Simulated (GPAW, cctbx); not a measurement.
# Structure factors of YTe by PBE, LDA, revPBE and r²SCAN

YTe (space group Fm3̄m, No. 225), with a = 6.161 Å. The same cell was run with PBE, LDA, revPBE and r²SCAN in GPAW, and the bars show how far three structure factors of the conventional cell lie from those by PBE. The cell and the atoms were relaxed with PBE first. Core electrons are frozen as in free atoms, for r²SCAN as in those by PBE.

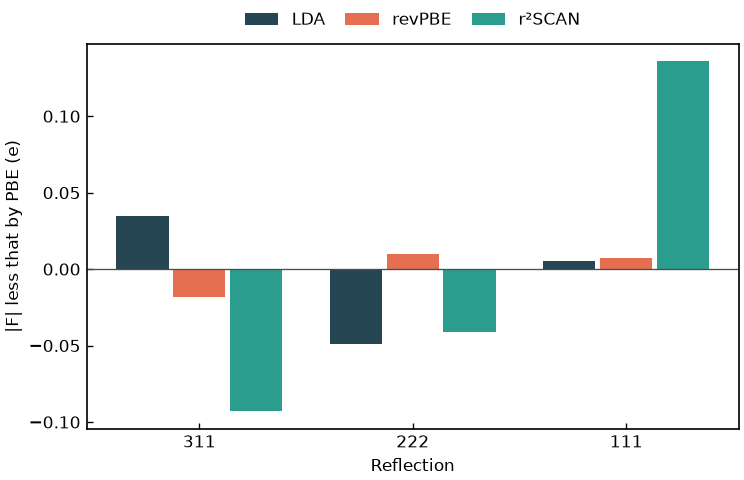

| functional | F(311) (e) | F(222) (e) | F(111) (e) |
| --- | --- | --- | --- |
| PBE | 39.545 | 256.799 | 48.900 |
| LDA | 39.580 | 256.750 | 48.905 |
| revPBE | 39.527 | 256.809 | 48.907 |
| r²SCAN | 39.452 | 256.758 | 49.036 |

The largest difference is 0.136 e, by r²SCAN on 111. For comparison, bonding itself changes |F| of 111 by 0.319 e with PBE, so the functional matters on that scale. The structure is taken as given: this run doesn't tell whether it is the form that the compound takes at room conditions.

Unless a measurement is named, the values are calculated.

Wall times of the underlying runs (YTe), on shared hosts:

| program | run | level | atoms | k-mesh | cutoff | hardware | runs | wall time |
| --- | --- | --- | --- | --- | --- | --- | --- | --- |
| GPAW | SCF and density | PBE | 2 | 7×7×7 | 450 eV | 4 MPI ranks of Arm Neoverse V2 | 1 | 5.8 s |
| GPAW | SCF and density | LDA | 2 | 7×7×7 | 450 eV | 4 MPI ranks of Arm Neoverse V2 | 1 | 5.1 s |
| cctbx | structure factors | – | – | – | – | 1 thread of Arm Neoverse V2 | 3 | 0.27 to 0.28 s each |
| GPAW | SCF and density | revPBE | 2 | 7×7×7 | 450 eV | 4 MPI ranks of Arm Neoverse V2 | 1 | 5.7 s |
| GPAW | SCF and density | r2SCAN | 2 | 7×7×7 | 450 eV | 4 MPI ranks of Arm Neoverse V2 | 1 | 15 s |

Each time is that of one step. Some steps read the files of earlier runs, which need not all be listed here.
